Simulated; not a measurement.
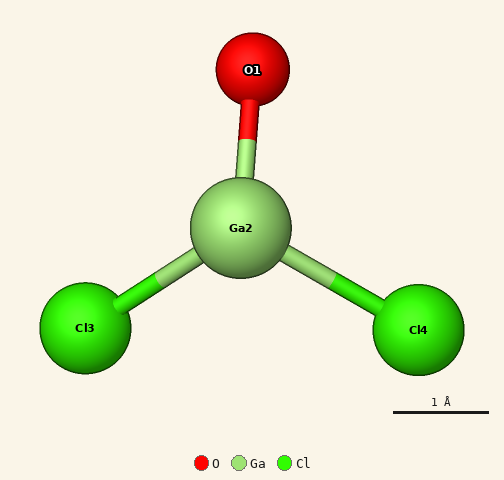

*The structure (ball-and-stick view, seen at a tilt; atoms are numbered from 1 in the order of the input). Sticks mark near contacts.*

# GaCl2O: frequency calculation

System: GaCl2O, multiplicity 2, SMILES [O][Ga]([Cl])[Cl].
Method: HF/STO-3G, UHF.

The geometry was optimised with HF/STO-3G. Figures and captions count atoms from 1; the log counts them from 0 in places.

Input file:
```yaml
crystal:
  periodic: [false, false, false]
  atoms:
    - symbol: O
      position_ang: [0.578758, 0.949365, 1.393221]
    - symbol: Ga
      position_ang: [0.419895, 0.227005, -0.244867]
    - symbol: Cl
      position_ang: [0.608153, -1.950545, -0.101600]
    - symbol: Cl
      position_ang: [-1.551107, 0.713675, -1.067054]
basis:
  gaussian: {orbitals: STO-3G}
phonons: {temperatures: {t_min: 298.15, t_max: 298.15, t_step: 1}}
magnetization: {spin_polarized: true, initial_magnetization: 1}
hamiltonian: {xc: hf}
```

Command:
```bash
dft run molecule.yaml --threads 1 --pin off --max-ram 3480MiB --events-out events.jsonl --progress --plain --runs-dir runs
```

What the program printed:
```
Functional definition: HF
  name "HF"
  exchange = exact_x
  correlation = 0
481 factors; integrals over basis functions are off by at most 1.5e-5 eV
mean field evaluation 1: about -78457.0185 eV, gradient 4.9e1 eV
mean field evaluation 2: about -78457.0524 eV, gradient 4.9e1 eV
mean field evaluation 4: about -78473.3534 eV, gradient 1.8e1 eV
mean field evaluation 8: about -78477.2868 eV, gradient 1.6e0 eV
mean field evaluation 16: about -78477.2797 eV, gradient 7.5e-2 eV
mean field evaluation 32: about -78479.3640 eV, gradient 7.3e-6 eV
mean field evaluation 64: about -78479.3543 eV, gradient 2.4e-2 eV
mean field evaluation 96: about -78479.2475 eV, gradient 5.1e-2 eV
mean field evaluation 128: about -78479.4401 eV, gradient 1.5e-1 eV
mean field evaluation 160: about -78478.9466 eV, gradient 4.4e-1 eV
mean field evaluation 192: about -78478.9407 eV, gradient 4.8e-1 eV
mean field evaluation 224: about -78478.3252 eV, gradient 7.7e0 eV
mean field evaluation 256: about -78474.9498 eV, gradient 4.6e0 eV
mean field evaluation 288: about -78479.3987 eV, gradient 9.5e-2 eV
mean field evaluation 320: about -78479.3636 eV, gradient 1.5e-1 eV
mean field evaluation 352: about -78479.3601 eV, gradient 7.1e-2 eV
mean field evaluation 384: about -78477.2191 eV, gradient 7.4e-2 eV
mean field evaluation 416: about -78479.3632 eV, gradient 1.8e-1 eV
mean field -78479.43732156 eV, -2884.0661262943 hartree, gradient 2.4e-6 eV, S^2 1.663731; 8 other end points of the search recorded, 0 dependent functions left out
the calculation of the forces begins
reference -78479.43732156 eV, -2884.0661262943 hartree; 37, 36 occupied and 4, 5 virtual orbitals, 481 factors
these checks for a lower state are left out or cut short: stability, starts, cluster_reference, orbital_swaps, neighbouring_geometries, increment
481 factors; integrals over basis functions are off by at most 1.5e-5 eV
mean field -78479.43731401 eV, -2884.0661260166 hartree, gradient 1.0e-6 eV, S^2 1.663961; 0 other end points of the search recorded, 0 dependent functions left out
the calculation of the forces begins
reference -78479.43731401 eV, -2884.0661260166 hartree; 37, 36 occupied and 4, 5 virtual orbitals, 481 factors
these checks for a lower state are left out or cut short: stability, starts, cluster_reference, orbital_swaps, neighbouring_geometries, increment
481 factors; integrals over basis functions are off by at most 1.5e-5 eV
mean field -78479.43731075 eV, -2884.0661258967 hartree, gradient 3.0e-6 eV, S^2 1.663502; 0 other end points of the search recorded, 0 dependent functions left out
the calculation of the forces begins
reference -78479.43731075 eV, -2884.0661258967 hartree; 37, 36 occupied and 4, 5 virtual orbitals, 481 factors
these checks for a lower state are left out or cut short: stability, starts, cluster_reference, orbital_swaps, neighbouring_geometries, increment
481 factors; integrals over basis functions are off by at most 1.5e-5 eV
mean field -78479.43729302 eV, -2884.0661252451 hartree, gradient 1.1e-6 eV, S^2 1.663025; 0 other end points of the search recorded, 0 dependent functions left out
the calculation of the forces begins
reference -78479.43729302 eV, -2884.0661252451 hartree; 37, 36 occupied and 4, 5 virtual orbitals, 481 factors
these checks for a lower state are left out or cut short: stability, starts, cluster_reference, orbital_swaps, neighbouring_geometries, increment
481 factors; integrals over basis functions are off by at most 1.5e-5 eV
mean field evaluation 448: about -78479.3846 eV, gradient 1.6e-4 eV
mean field -78479.43730044 eV, -2884.0661255181 hartree, gradient 1.8e-6 eV, S^2 1.664435; 0 other end points of the search recorded, 0 dependent functions left out
the calculation of the forces begins
reference -78479.43730044 eV, -2884.0661255181 hartree; 37, 36 occupied and 4, 5 virtual orbitals, 481 factors
these checks for a lower state are left out or cut short: stability, starts, cluster_reference, orbital_swaps, neighbouring_geometries, increment
481 factors; integrals over basis functions are off by at most 1.5e-5 eV
mean field -78479.43727238 eV, -2884.0661244867 hartree, gradient 9.0e-7 eV, S^2 1.663559; 0 other end points of the search recorded, 0 dependent functions left out
the calculation of the forces begins
reference -78479.43727238 eV, -2884.0661244867 hartree; 37, 36 occupied and 4, 5 virtual orbitals, 481 factors
these checks for a lower state are left out or cut short: stability, starts, cluster_reference, orbital_swaps, neighbouring_geometries, increment
481 factors; integrals over basis functions are off by at most 1.5e-5 eV
mean field -78479.43726942 eV, -2884.0661243779 hartree, gradient 2.8e-6 eV, S^2 1.663904; 0 other end points of the search recorded, 0 dependent functions left out
the calculation of the forces begins
reference -78479.43726942 eV, -2884.0661243779 hartree; 37, 36 occupied and 4, 5 virtual orbitals, 481 factors
these checks for a lower state are left out or cut short: stability, starts, cluster_reference, orbital_swaps, neighbouring_geometries, increment
481 factors; integrals over basis functions are off by at most 1.5e-5 eV
mean field -78479.43726029 eV, -2884.0661240425 hartree, gradient 2.1e-6 eV, S^2 1.664529; 0 other end points of the search recorded, 0 dependent functions left out
the calculation of the forces begins
reference -78479.43726029 eV, -2884.0661240425 hartree; 37, 36 occupied and 4, 5 virtual orbitals, 481 factors
these checks for a lower state are left out or cut short: stability, starts, cluster_reference, orbital_swaps, neighbouring_geometries, increment
481 factors; integrals over basis functions are off by at most 1.5e-5 eV
mean field evaluation 480: about -78479.4373 eV, gradient 1.0e-4 eV
mean field -78479.43725390 eV, -2884.0661238077 hartree, gradient 1.1e-6 eV, S^2 1.662929; 0 other end points of the search recorded, 0 dependent functions left out
the calculation of the forces begins
reference -78479.43725390 eV, -2884.0661238077 hartree; 37, 36 occupied and 4, 5 virtual orbitals, 481 factors
these checks for a lower state are left out or cut short: stability, starts, cluster_reference, orbital_swaps, neighbouring_geometries, increment
481 factors; integrals over basis functions are off by at most 1.5e-5 eV
mean field -78479.43731721 eV, -2884.0661261343 hartree, gradient 2.7e-6 eV, S^2 1.663720; 0 other end points of the search recorded, 0 dependent functions left out
the calculation of the forces begins
reference -78479.43731721 eV, -2884.0661261343 hartree; 37, 36 occupied and 4, 5 virtual orbitals, 481 factors
these checks for a lower state are left out or cut short: stability, starts, cluster_reference, orbital_swaps, neighbouring_geometries, increment
481 factors; integrals over basis functions are off by at most 1.5e-5 eV
mean field -78479.43731897 eV, -2884.0661261988 hartree, gradient 1.4e-6 eV, S^2 1.663742; 0 other end points of the search recorded, 0 dependent functions left out
the calculation of the forces begins
reference -78479.43731897 eV, -2884.0661261988 hartree; 37, 36 occupied and 4, 5 virtual orbitals, 481 factors
these checks for a lower state are left out or cut short: stability, starts, cluster_reference, orbital_swaps, neighbouring_geometries, increment
481 factors; integrals over basis functions are off by at most 1.5e-5 eV
mean field -78479.43726344 eV, -2884.0661241582 hartree, gradient 1.1e-6 eV, S^2 1.663699; 0 other end points of the search recorded, 0 dependent functions left out
the calculation of the forces begins
reference -78479.43726344 eV, -2884.0661241582 hartree; 37, 36 occupied and 4, 5 virtual orbitals, 481 factors
these checks for a lower state are left out or cut short: stability, starts, cluster_reference, orbital_swaps, neighbouring_geometries, increment
481 factors; integrals over basis functions are off by at most 1.5e-5 eV
mean field -78479.43726648 eV, -2884.0661242701 hartree, gradient 1.2e-6 eV, S^2 1.663762; 0 other end points of the search recorded, 0 dependent functions left out
the calculation of the forces begins
reference -78479.43726648 eV, -2884.0661242701 hartree; 37, 36 occupied and 4, 5 virtual orbitals, 481 factors
these checks for a lower state are left out or cut short: stability, starts, cluster_reference, orbital_swaps, neighbouring_geometries, increment
481 factors; integrals over basis functions are off by at most 1.5e-5 eV
mean field evaluation 512: about -78479.3845 eV, gradient 8.5e-2 eV
mean field -78479.43731832 eV, -2884.0661261752 hartree, gradient 8.7e-7 eV, S^2 1.663806; 0 other end points of the search recorded, 0 dependent functions left out
the calculation of the forces begins
reference -78479.43731832 eV, -2884.0661261752 hartree; 37, 36 occupied and 4, 5 virtual orbitals, 481 factors
these checks for a lower state are left out or cut short: stability, starts, cluster_reference, orbital_swaps, neighbouring_geometries, increment
481 factors; integrals over basis functions are off by at most 1.5e-5 eV
mean field -78479.43731877 eV, -2884.0661261915 hartree, gradient 8.6e-7 eV, S^2 1.663656; 0 other end points of the search recorded, 0 dependent functions left out
the calculation of the forces begins
reference -78479.43731877 eV, -2884.0661261915 hartree; 37, 36 occupied and 4, 5 virtual orbitals, 481 factors
Total energy: -78479.43732156 eV, -2884.0661262943 hartree
Atom 0 at     0.578758     0.949365     1.393221 Å, force     0.000151     0.000854     0.002017 eV/Å
Atom 1 at     0.419895     0.227005    -0.244867 Å, force     0.000760    -0.000017    -0.001745 eV/Å
Atom 2 at     0.608153    -1.950545    -0.101600 Å, force    -0.000348    -0.000551    -0.000088 eV/Å
Atom 3 at    -1.551107     0.713675    -1.067054 Å, force    -0.000563    -0.000286    -0.000184 eV/Å
Dipole moment:     0.363946     0.283749    -0.030954 e Å
Vibrations: 151.40 188.92 193.11 430.08 476.21 588.55 cm⁻¹, zero-point energy 0.125736 eV
```

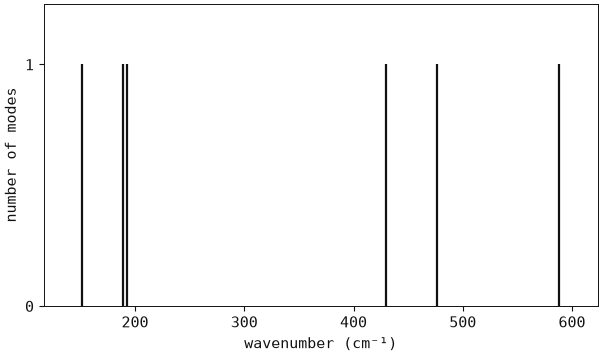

*Harmonic vibrational wavenumbers from the force constants; neighbouring modes closer than 3 cm⁻¹ are counted in one stick.*

6 modes from 151 to 589 cm⁻¹, none imaginary.

Results in brief:

```csv
quantity,value
outcome,converged
total energy,−2884.066126 hartree
basis functions,41
largest force,0.002 eV/Å
⟨S²⟩,1.664
zero-point energy,0.004621 hartree
dipole moment,2.22 D
"wavenumbers, lowest and highest",151 and 589 cm⁻¹
hardware,"1 thread of Arm Neoverse V2, 24 GiB of memory available, shared host"
wall time,17 s
peak memory,0.12 GiB
```

⟨S²⟩ is 1.66 against 0.75 for a pure state: the solution is spin-contaminated.
